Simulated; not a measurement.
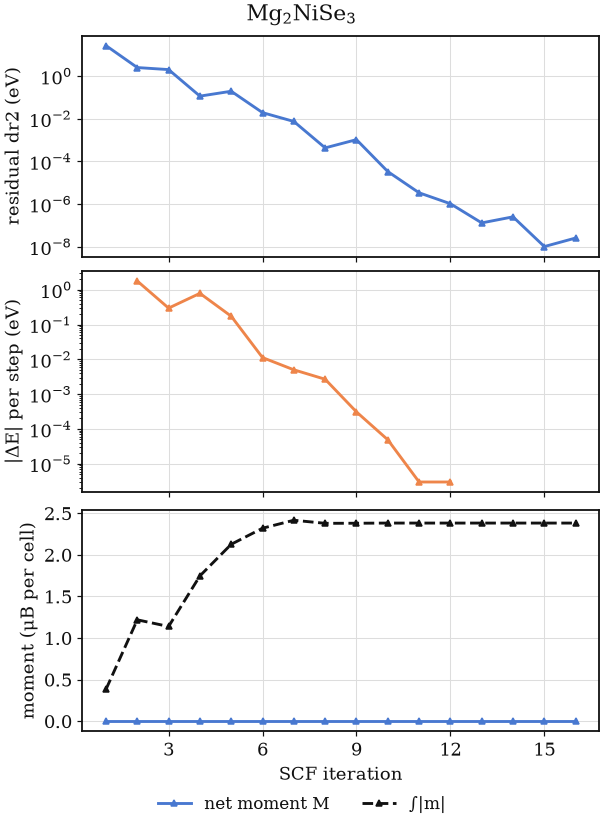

The plot shows the SCF iterations of a calculation: density residual dr2, step-to-step change of the Harris–Foulkes energy, magnetic moments. Energy differences below 3 × 10⁻⁶ eV aren't drawn. dr2 is the charge part; the magnetisation has a residual of its own.

Mg2NiSe3 (12 atoms in the cell), run with an electronic-structure code.

```
crystal:
  lattice:
    - [3.8331902053, 0.0, 0.0]
    - [-1.9165951027, 3.3196400954, 0.0]
    - [0.0, 0.0, 18.111392]
  atoms:
    - { symbol: Mg, position: [0.0, 0.0, 0.589455] }
    - { symbol: Mg, position: [0.0, 0.0, 0.231567] }
    - { symbol: Mg, position: [0.0, 0.0, 0.768432] }
    - { symbol: Mg, position: [0.0, 0.0, 0.410546] }
    - { symbol: Ni, position: [0.0, 0.0, 0.072926], spin: 0.9 }
    - { symbol: Ni, position: [0.0, 0.0, 0.927073], spin: -0.9 }
    - { symbol: Se, position: [0.3333333333, 0.6666666667, 0.679081] }
    - { symbol: Se, position: [0.3333333333, 0.6666666667, 0.999999] }
    - { symbol: Se, position: [0.3333333333, 0.6666666667, 0.320919] }
    - { symbol: Se, position: [0.6666666667, 0.3333333333, 0.859227], spin: -0.11 }
    - { symbol: Se, position: [0.6666666667, 0.3333333333, 0.140773], spin: 0.11 }
    - { symbol: Se, position: [0.6666666667, 0.3333333333, 0.500001] }
basis:
  ecutwfc: 420
kpoints:
  mp_grid: { grid: [12, 12, 2] }
hamiltonian:
  xc: revpbe
scf:
  occupations: { method: gaussian, width: 0.01 }
  n_extra_bands: 32
output:
  forces: true
  eigenvalues: true
  stress: true
magnetization:
  spin_polarized: true
```

Command:
```bash
dft run input.yaml --threads 4 --pin off --max-ram 8192MiB --backend cpu --events-out ev --progress --plain --runs-dir out
```

Did the calculation converge?

Answer. The run converged; it took 16 iterations. The residual falls unevenly and jumps up by a factor of two or more twice on the way down.

Read the residual at the first and at the last step drawn.

Answer. It starts near 30 and ends near 3 × 10⁻⁸ eV.

What happens to the magnetisation?

Answer. The net moment stays at 0.00 μB per cell. ∫|m| ends at 2.4 μB, so the local moments cancel.

Cost: the run behind this (12 atoms in its input) took 81 s (wall time) on 4 threads of Intel Xeon Platinum 8259CL (Skylake/Cascade Lake), with a peak memory of 2 GiB. The host was shared, so the time is rough. The program was a development build.
